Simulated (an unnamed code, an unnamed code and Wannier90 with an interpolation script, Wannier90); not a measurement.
# From a coarse GW mesh to bands everywhere: PtS2 (1T monolayer), part 2 of 3

G0W0 gives levels on a mesh alone; what do the bands of PtS2 (1T monolayer) look like between the points?

unnamed code; PBEsol, Wannier functions and G0W0, plane waves, PAW. Known limits of the many-body steps: not at the basis limit; no spin polarisation; d states lean on the start; no spin-orbit coupling.

So far. Step 2 (PBEsol bands): The gap is indirect, with the least direct gap 0.15 eV higher.

## (4) Wannier functions by Wannier90 (Pt:5d S:3p) on 24×24×1

Localised functions give a small Hamiltonian that interpolates between mesh points at no cost.

This step: maximally localised Wannier functions from the overlaps of PBEsol states (plane waves, PAW).

w.win

```
num_iter = 1200
conv_tol = 1.0e-8
conv_window = 5
dis_num_iter = 4000
dis_conv_tol = 1.0e-8
dis_mix_ratio = 0.7
write_hr = true
use_ws_distance = false
num_print_cycles = 50
! dft wannier90 interface
! projections by site (counted from 0) and shell: 0 5D, 1 3P, 2 3P
! states of the run's bands (counted from 1): 1-17
num_bands = 17
num_wann  = 11
dis_win_min = -13.1
dis_win_max = -1.07
dis_froz_min = -13.1
dis_froz_max = -4.07
guiding_centres = true
shell_list = 4 1

begin unit_cell_cart
Ang
        3.537675821996538                      0.0                      0.0
       -1.768837910998269        3.063717132202998                      0.0
                      0.0                      0.0                     28.1
end unit_cell_cart

begin atoms_frac
Pt                       0.0                      0.0                      0.5
S         0.3333333333333333       0.6666666666666666             0.5432417398
S         0.6666666666666666       0.3333333333333333             0.4567582602
end atoms_frac

mp_grid = 24 24 1

[... the mesh's points ...]
```

Command:

```console
$ OMP_NUM_THREADS=1 mpirun -n 8 wannier90.x w > wannier90.x.log
```

Numbers of over 12 decimals in the logs are rounded to 6 here.

Output:

```text
TEM
                                    ------

                              Lattice Vectors (Ang)
                    a_1     3.537676   0.000000   0.000000
                    a_2    -1.768838   3.063717   0.000000
                    a_3     0.000000   0.000000  28.100000

                   Unit Cell Volume:     304.56011  (Ang^3)

                        Reciprocal-Space Vectors (Ang^-1)
                    b_1     1.776077   1.025419  -0.000000
                    b_2     0.000000   2.050837   0.000000
                    b_3     0.000000  -0.000000   0.223601

 *----------------------------------------------------------------------------*
 |   Site       Fractional Coordinate          Cartesian Coordinate (Ang)     |
 +----------------------------------------------------------------------------+
 | pt   1   0.00000   0.00000   0.50000   |    0.00000   0.00000  14.05000    |
 | s    1   0.33333   0.66667   0.54324   |   -0.00000   2.04248  15.26509    |
 | s    2   0.66667   0.33333   0.45676   |    1.76884   1.02124  12.83491    |
 *----------------------------------------------------------------------------*
                                ------------
                                K-POINT GRID
                                ------------

             Grid size = 24 x 24 x  1      Total points =  576

 *---------------------------------- MAIN ------------------------------------*
 |  Number of Wannier Functions               :                11             |
 |  Number of Objective Wannier Functions     :                11             |
 |  Number of input Bloch states              :                17             |
 |  Output verbosity (1=low, 5=high)          :                 1             |
 |  Timing Level (1=low, 5=high)              :                 1             |
 |  Optimisation (0=memory, 3=speed)          :                 3             |
 |  Length Unit                               :               Ang             |
 |  Post-processing setup (write *.nnkp)      :                 F             |
 |  Using Gamma-only branch of algorithms     :                 F             |
 *----------------------------------------------------------------------------*
 *------------------------------- WANNIERISE ---------------------------------*
 |  Total number of iterations                :              1200             |
 |  Number of CG steps before reset           :                 5             |
 |  Trial step length for line search         :             2.000             |
 |  Convergence tolerence                     :         0.100E-07             |
 |  Convergence window                        :                 5             |
 |  Iterations between writing output         :                50             |
 |  Iterations between backing up to disk     :               100             |
 |  Write r^2_nm to file                      :                 F             |
 |  Write xyz WF centres to file              :                 F             |
 |  Write on-site energies <0n|H|0n> to file  :                 F             |
 |  Use guiding centre to control phases      :                 T             |
 |  Use phases for initial projections        :                 F             |
 |  Iterations before starting guiding centres:                 0             |
 |  Iterations between using guiding centres  :                 1             |
 *----------------------------------------------------------------------------*
 *------------------------------- DISENTANGLE --------------------------------*
 |  Using band disentanglement                :                 T             |
 |  Total number of iterations                :              4000             |
 |  Mixing ratio                              :             0.700             |
 |  Convergence tolerence                     :         1.000E-08             |
 |  Convergence window                        :                 3             |
 *----------------------------------------------------------------------------*
 *-------------------------------- PLOTTING ----------------------------------*
 |  Plotting Hamiltonian in WF basis          :                 T             |
 *----------------------------------------------------------------------------*

 *---------------------------------- K-MESH ----------------------------------*
 +----------------------------------------------------------------------------+
 |                    Distance to Nearest-Neighbour Shells                    |
 |                    ------------------------------------                    |
 |          Shell             Distance (Ang^-1)          Multiplicity         |
 |          -----             -----------------          ------------         |
 |             1                   0.085452                      6            |
 |             2                   0.148006                      6            |
 |             3                   0.170903                      6            |
 |             4                   0.223601                      2            |
 |             5                   0.226084                     12            |
 |             6                   0.239373                     12            |
 |             7                   0.256355                      6            |
[...]
Sum of centres and spreads (  5.306514,  9.191151,-14.050000 )    17.59034390

    650    -0.148E-06     0.0007848078       17.5903438985       7.79  <-- CONV
        O_D=      0.0070004 O_OD=      0.8109844 O_TOT=     17.5903439 <-- SPRD
 Delta: O_D= -0.6045521E-08 O_OD= -0.1420231E-06 O_TOT= -0.1480686E-06 <-- DLTA
 ------------------------------------------------------------------------------
 Cycle:    700
[...]
Sum of centres and spreads (  5.306514,  9.191151,-42.150000 )    17.59033745

    700    -0.143E-06     0.0003852032       17.5903374508       8.39  <-- CONV
        O_D=      0.0069977 O_OD=      0.8109807 O_TOT=     17.5903375 <-- SPRD
 Delta: O_D=  0.2275036E-09 O_OD= -0.1434650E-06 O_TOT= -0.1432375E-06 <-- DLTA
 ------------------------------------------------------------------------------
 Cycle:    750
[...]
Sum of centres and spreads (  5.306514,  9.191151, 14.050000 )    17.59033117

    750    -0.494E-07     0.0002281231       17.5903311718       8.98  <-- CONV
        O_D=      0.0069948 O_OD=      0.8109774 O_TOT=     17.5903312 <-- SPRD
 Delta: O_D= -0.2946009E-07 O_OD= -0.1991801E-07 O_TOT= -0.4937810E-07 <-- DLTA
 ------------------------------------------------------------------------------
 Cycle:    800
[...]
Sum of centres and spreads (  5.306514,  9.191151, 42.150000 )    17.59032421

    800    -0.112E-05     0.0017797600       17.5903242147       9.57  <-- CONV
        O_D=      0.0069913 O_OD=      0.8109739 O_TOT=     17.5903242 <-- SPRD
 Delta: O_D= -0.4449783E-07 O_OD= -0.1077292E-05 O_TOT= -0.1121790E-05 <-- DLTA
 ------------------------------------------------------------------------------
 Cycle:    850
[...]
Sum of centres and spreads (  5.306514,  9.191151, 70.250000 )    17.59031002

    850    -0.289E-07     0.0001962201       17.5903100164      10.16  <-- CONV
        O_D=      0.0069834 O_OD=      0.8109675 O_TOT=     17.5903100 <-- SPRD
 Delta: O_D= -0.2061191E-07 O_OD= -0.8238978E-08 O_TOT= -0.2885089E-07 <-- DLTA
 ------------------------------------------------------------------------------
 Cycle:    900
[...]
Sum of centres and spreads (  5.306514,  9.191151, 70.250000 )    17.59030541

    900    -0.952E-07     0.0004520812       17.5903054064      10.76  <-- CONV
        O_D=      0.0069805 O_OD=      0.8109658 O_TOT=     17.5903054 <-- SPRD
 Delta: O_D= -0.2051140E-07 O_OD= -0.7469289E-07 O_TOT= -0.9520429E-07 <-- DLTA
 ------------------------------------------------------------------------------
 Cycle:    950
[...]
Sum of centres and spreads (  5.306514,  9.191151, 42.150000 )    17.59030140

    950    -0.182E-07     0.0002031155       17.5903014006      11.36  <-- CONV
        O_D=      0.0069778 O_OD=      0.8109645 O_TOT=     17.5903014 <-- SPRD
 Delta: O_D= -0.7817365E-08 O_OD= -0.1039068E-07 O_TOT= -0.1820805E-07 <-- DLTA
 ------------------------------------------------------------------------------
 Cycle:   1000
[...]
Sum of centres and spreads (  5.306514,  9.191151,-70.250000 )    17.59029973

   1000    -0.844E-07     0.0001724567       17.5902997286      11.95  <-- CONV
        O_D=      0.0069766 O_OD=      0.8109641 O_TOT=     17.5902997 <-- SPRD
 Delta: O_D= -0.8852693E-07 O_OD=  0.4129683E-08 O_TOT= -0.8439725E-07 <-- DLTA
 ------------------------------------------------------------------------------
 Cycle:   1050
[...]
Sum of centres and spreads (  5.306514,  9.191151, 14.050000 )    17.59029326

   1050    -0.176E-07     0.0002165617       17.5902932646      12.54  <-- CONV
        O_D=      0.0069716 O_OD=      0.8109626 O_TOT=     17.5902933 <-- SPRD
 Delta: O_D= -0.7311735E-08 O_OD= -0.1025603E-07 O_TOT= -0.1756776E-07 <-- DLTA
 ------------------------------------------------------------------------------

             <<<     Delta < 1.000E-08  over  5 iterations     >>>
             <<< Wannierisation convergence criteria satisfied >>>

 Final State
  WF centre and spread    1  ( -0.000000,  0.000000,-14.050000 )     1.04462381
  WF centre and spread    2  ( -0.000000, -0.000000,-14.050000 )     1.30448043
[...]
WF centre and spread    4  (  0.000000,  0.000000, 14.050000 )     1.36544499
  WF centre and spread    5  ( -0.000000,  0.000000, 14.050000 )     1.36559905
  WF centre and spread    6  (  0.000000,  2.043715,-12.735408 )     1.68357994
  WF centre and spread    7  ( -0.000000,  2.102110,-12.942992 )     1.96011128
  WF centre and spread    8  ( -0.000000,  1.981431,-12.942850 )     1.95976375
  WF centre and spread    9  (  1.768838,  1.020002, 12.735408 )     1.68357994
  WF centre and spread   10  (  1.768838,  0.961607, 12.942992 )     1.96011128
  WF centre and spread   11  (  1.768838,  1.082286, 12.942850 )     1.95976375
  Sum of centres and spreads (  5.306514,  9.191151, 14.050000 )    17.59029210

         Spreads (Ang^2)       Omega I      =    16.772359035
        ================       Omega D      =     0.006970606
                               Omega OD     =     0.810962463
    Final Spread (Ang^2)       Omega Total  =    17.590292104
 ------------------------------------------------------------------------------

 Writing checkpoint file w.chk... done

 *---------------------------------------------------------------------------*
 |                               PLOTTING                                    |
 *---------------------------------------------------------------------------*

 All done: wannier90 exiting
```

This step gave:

- gauge-invariant spread: 16.77 Å²
- diagonal spread: 0.006971 Å²
- off-diagonal spread: 0.8110 Å²
- total spread: 17.59 Å²
- disentanglement steps: 3
- r.m.s. interpolation error: 1.17e-5 eV
- r.m.s. error near the gap: 1.29e-5 eV

Near the gap the model misses directly solved bands by 0.0 meV r.m.s. and by 0 meV at most in the window tested. This tests the starting bands, not the corrections carried with them.

Wannier functions, by row:

| function | x (Å) | y (Å) | z (Å) | spread (Å²) | nearest atom | distance (Å) |
| --- | --- | --- | --- | --- | --- | --- |
| 1 | 0 | 0 | -14.05 | 1.045 | Pt1 | 0 |
| 2 | 0 | 0 | -14.05 | 1.304 | Pt1 | 0 |
| 3 | 0 | 0 | 14.05 | 1.303 | Pt1 | 0 |
| 4 | 0 | 0 | 14.05 | 1.365 | Pt1 | 0 |
| 5 | 0 | 0 | 14.05 | 1.366 | Pt1 | 0 |
| 6 | 0 | 2.044 | -12.73 | 1.684 | S2 | 0.1 |
| 7 | 0 | 2.102 | -12.94 | 1.96 | S2 | 0.123 |
| 8 | 0 | 1.981 | -12.94 | 1.96 | S2 | 0.124 |
| 9 | 1.769 | 1.02 | 12.73 | 1.684 | S3 | 0.1 |
| 10 | 1.769 | 0.962 | 12.94 | 1.96 | S3 | 0.123 |
| 11 | 1.769 | 1.082 | 12.94 | 1.96 | S3 | 0.124 |

Frozen up to 2.28 eV; above it the model need not follow the bands. Electronic bands along the path, in eV, zero at the valence-band top:

| point | band 12 | band 13 | band 14 | band 15 | band 16 | band 17 |
| --- | --- | --- | --- | --- | --- | --- |
| Γ | -0.79 | -0.72 | -0.29 | -0.29 | 3.32 | 3.32 |
| M | -2.22 | -2.12 | -1.75 | -1.44 | 2.91 | 3.08 |
| K | -2.61 | -2.36 | -0.75 | -0.75 | 2.18 | 2.18 |
| Γ | -0.79 | -0.72 | -0.29 | -0.29 | 3.32 | 3.32 |

The same for Kohn-Sham, solved directly:

| point | band 12 | band 13 | band 14 | band 15 | band 16 | band 17 |
| --- | --- | --- | --- | --- | --- | --- |
| Γ | -0.79 | -0.72 | -0.29 | -0.29 | 3.32 | 3.32 |
| M | -2.22 | -2.12 | -1.75 | -1.44 | 2.91 | 3.08 |
| K | -2.61 | -2.36 | -0.75 | -0.75 | 2.18 | 2.18 |
| Γ | -0.79 | -0.72 | -0.29 | -0.29 | 3.32 | 3.32 |

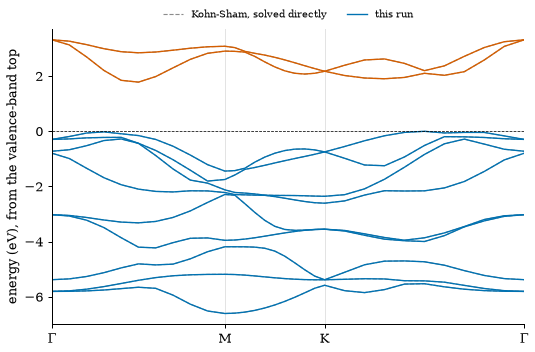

Electronic bands along the path; lines of filled and empty bands in two colours; dashed: Kohn-Sham, solved directly.

## (5) G0W0 at every point of the mesh: 12×12×1 mesh, 494 empty bands, screening to 80 eV

G0W0 replaces the xc potential by the self-energy, built once from these orbitals. Only a window of levels is corrected, while the sums run over the empty bands that the input names.

This step: G0W0 on PBEsol, plane waves, PAW.

input.yaml

```yaml
crystal:
  lattice:
    - [3.537675822, 0.0, 0.0]
    - [-1.768837911, 3.0637171322, 0.0]
    - [0.0, 0.0, 28.1]
  atoms:
    - { symbol: Pt, position: [0.0, 0.0, 0.5] }
    - { symbol: S, position: [0.3333333333, 0.6666666667, 0.5432417398] }
    - { symbol: S, position: [0.6666666667, 0.3333333333, 0.4567582602] }
  periodic: [true, true, false]
kpoints:
  mp_grid: { grid: [12, 12, 1] }
hamiltonian:
  xc: pbesol
scf:
  occupations: { method: fixed }
gw:
  n_empty_bands: 494
  ecut_chi: 80.0
  qp_bands: [v9, c2]
  screening: { model: contour_deformation }
```

Command:

```console
$ dft run input.yaml --threads 12 --pin off --max-ram 22118MiB --backend cpu --events-out ev --progress --plain --runs-dir out
```

Output:

```text
[...]
Crystal: 3 atoms, lattice volume = 304.560 Å³
Basis set: ecut = 420 eV, 5919 PW (Γ)
Bands: 19, of which v1, the nominal top of the filled ones, is band 15 counted from 1 (14 counted from 0)
Symmetry: 12 space group operations
[...]
k-points: 19 of 144
[...]
SCF iter   1: F=—  HF=-14154.821333 eV  |F-HF|=—  |Δ(HF+E_count)|=         —  Δρ=2.03e-3  dr2=2.25e-2  ethr=1.77e-3  ⟨swp⟩=7.9  Hψ=2364  notcnv=0  defer=38
[...]
SCF iter   7: F=-14154.818583 eV  HF=-14154.818583 eV  |F-HF|=1.18e-8  |Δ(HF+E_count)|=   1.83e-8  Δρ=2.22e-6  dr2=2.04e-8  ethr=3.33e-10  ⟨swp⟩=15.9  Hψ=2474  notcnv=0
SCF 1 converged in 7 iterations: F = -14154.818583 eV  dr2 = 2.04e-8
[...]
G₀W₀ screening: q 1/19
[... further progress lines ...]
SCF converged after 7 iterations
Free energy (F): -14154.818583 eV
[...]
Internal energy: -14154.818583 eV  (E = F + TS)
E sigma→0 (E₀):  -14154.818583 eV
Fermi energy:    -6.348509 eV
[...]
--- Band table (eV; the first three rows and the last of 19) ---
  k-point 0: bands = [... 11 lower, -7.1430, -7.0706, -6.6420, -6.6420, -3.0320, -3.0320, -0.8466, -0.6584]
  k-point 1: bands = [... 11 lower, -7.5664, -6.9263, -6.5984, -6.4456, -3.4939, -3.1606, -0.6369, -0.4017]
  k-point 2: bands = [... 11 lower, -8.1256, -6.6294, -6.5790, -6.3799, -4.2856, -3.3977, -0.1515, 0.0075]
  k-point 18: bands = [... 11 lower, -8.9536, -8.7037, -7.0953, -7.0953, -4.1725, -4.1725, 0.6113, 2.6438]
--- G₀W₀: contour deformation, 7 samples at zero and on the imaginary axis and 5 off it, 144 q-points, 494 empty bands' worth ---
  eigenvalues of the whole cell's RPA ε∞ on this k-mesh (on a slab, of 1 + 4πα/V) = 1.1499, 3.5284, 3.5284; static W/v taken at q = 0 is 0.526525
    ik  band        ε_KS         Σx   Σc(E_QP)       V_xc       Z   E_QP_lin       E_QP  E_QP is
     0     7    -12.1510   -25.3288     4.3554   -20.7071  0.6544   -12.4195   -12.4172  root
     0     8    -12.1510   -25.3288     4.3554   -20.7071  0.6544   -12.4195   -12.4172  root
     0     9    -11.7255   -22.9937     5.0597   -17.5203  0.6496   -12.1573   -12.1392  root
     0    10     -9.3695   -29.2480     4.6827   -24.2843  0.6631    -9.6539    -9.6505  root
     0    11     -9.3695   -29.2480     4.6827   -24.2843  0.6631    -9.6539    -9.6505  root
     0    12     -7.1430   -25.1221     3.5001   -21.2590  0.6901    -7.5123    -7.5059  root
     0    13     -7.0706   -16.6160     1.9054   -14.2609  0.6922    -7.5301    -7.5203  root
     0    14     -6.6420   -18.3294     1.5548   -16.4249  0.7161    -6.9956    -6.9917  root
     0    15     -6.6420   -18.3294     1.5548   -16.4249  0.7161    -6.9956    -6.9917  root
     0    16     -3.0320   -16.9099    -3.3085   -20.9387  0.6925    -2.2799    -2.3118  root
     0    17     -3.0320   -16.9099    -3.3085   -20.9387  0.6925    -2.2799    -2.3118  root
     1     7    -12.1382   -24.9915     4.3745   -20.3310  0.6657   -12.4296   -12.4242  root
     1     8    -12.0937   -25.3289     4.3172   -20.7438  0.6596   -12.3645   -12.3617  root
     1     9    -11.6448   -23.0229     5.0209   -17.5836  0.6457   -12.0725   -12.0631  root
[...]
18    13     -8.7037   -17.7285     2.4103   -14.8675  0.6789    -9.1431    -9.1544  root
    18    14     -7.0953   -25.5666     3.4054   -21.7811  0.7030    -7.4811    -7.4753  root
    18    15     -7.0953   -25.5666     3.4054   -21.7811  0.7030    -7.4811    -7.4753  root
    18    16     -4.1725   -16.0910    -3.1858   -19.9966  0.7203    -3.4336    -3.4526  root
    18    17     -4.1725   -16.0910    -3.1858   -19.9966  0.7203    -3.4336    -3.4526  root
```

The job ended after 25 min (12 threads; peak memory 6.9 GiB).

Numbers from this step:

```yaml
bands_summed: 509
plane_waves_in_the_screening_matrix: 527
q_points_in_the_mesh: 144
g0w0_gap_on_the_mesh: 2.848 eV
k_of_the_valence_top: 0.1667, 0.1667, 0
k_of_the_conduction_bottom: 0, 0.25, 0
starting_gap_on_the_mesh: 1.782 eV
z_at_the_valence_top: 0.7146
z_at_the_conduction_bottom: 0.7338
least_direct_g0w0_gap_on_the_computed_points: 3.019 eV
```

The gap on the mesh goes from 1.78 eV to 2.85 eV, a correction of +1.07 eV. Between the two edge states, bare exchange in place of the xc potential would open the gap by 5.93 eV, and correlation takes back 4.86 eV.

[end of part 2 of 3]

[Paths, hosts, dates, memory and timing lines, banners, echoed tables and standing remarks are left out of the program output.]

[Logs are printed without paths, hosts, clocks, repeated set-up lines and the standing remarks that a program may print on its own settings, such as how far it seeks lower states.]

[Runs of the session that timed out or met a known fault of the program may be left out.]

[Hosts, paths, dates, database ids (printed as entryN), source tags and the programs' standing remarks are cut or masked in the printed files.]
